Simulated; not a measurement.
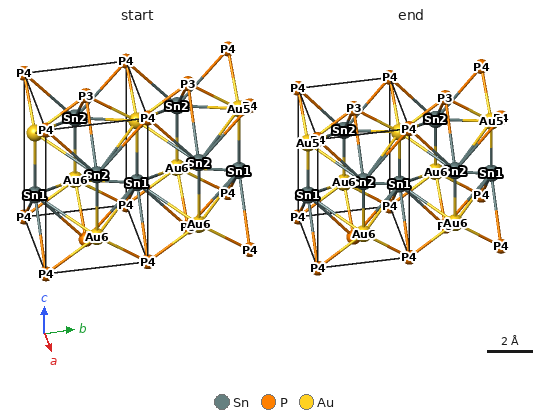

The structure of a crystal of SnPAu (built on the LiBeP-129 type type) before (left) and after (right) a relaxation, at one scale.

Style: ball-and-stick. Shown: the cell of the calculation, repeated 1 × 2 × 1 with one cell outlined, from a free direction.

All numbers below come from an electronic-structure code, DFT, PBEsol, plane waves, PAW. (plane-wave cutoff 420 eV; k-point mesh 4 × 4 × 4; occupations fermi dirac; smearing width 0.03 eV; no spin polarisation; cell and atoms relaxed; force threshold 0.01 eV/Å; at most 120 steps)

> What changed between the two?

After 6 accepted moves (7 points after the start) the energy has fallen by 469 meV per atom. The largest force component goes from 0.52 to 0.0012 eV/Å. The pressure goes from −14.04 to −0.01 GPa. At 1 point the geometry stayed and the basis and grid were re-selected for the new cell (energy shift of 0.9 meV per atom at most each time). The largest moves relative to the cell, 0.12 Å, are those of Sn1 and Sn2. Sn2 goes along −c. By element the largest moves are Sn 0.12 Å, Au 0.06 Å. P stays in place. The drawn cell changes as follows: a = b 4.642 → 4.172 Å (−10.1 %), c 7.712 → 6.902 Å (−10.5 %); the volume changes by −27.7 %. Some distances before and after: Sn1–Au5 3.316 → 2.796 Å, P3–P4 3.282 → 2.950 Å, Sn1–Au6 3.443 → 3.112 Å, Sn1–P3 3.574 → 3.293 Å. The space group stays P4/nmm (No. 129).

The PBEsol relaxation behind this (6 atoms in its input) took 37 s of wall time on 2 threads of Arm Neoverse V1, with a peak memory of 0.51 GiB. The command was `dft run input.yaml --threads 2 --pin off --max-ram 2211MiB --backend cpu --events-out ev --progress --plain --runs-dir out`. The host was shared with other jobs. The program was a development build.
